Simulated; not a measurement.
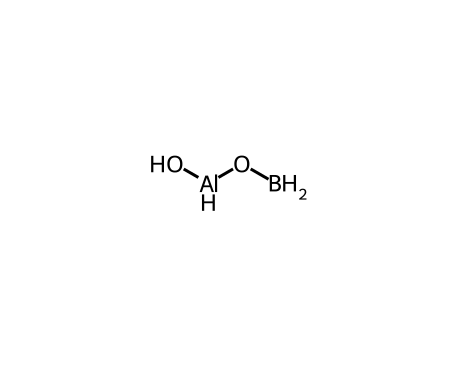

Source: calculation with the program.

Skeletal drawing of a molecule.

Transcribe the drawing into SMILES.

B[O][AlH][OH]

What is the molecular formula?

AlBH4O2.

An optimisation with PBE0-D4/def2-TZVP gave a structure of which point group?

Cs. Other conformers may differ.

The PBE0-D4/def2-TZVP relaxation behind this (8 atoms in its input) took 39 s (wall time) on 2 threads of Arm Neoverse V2. The host was shared with other jobs. The program was a development build.
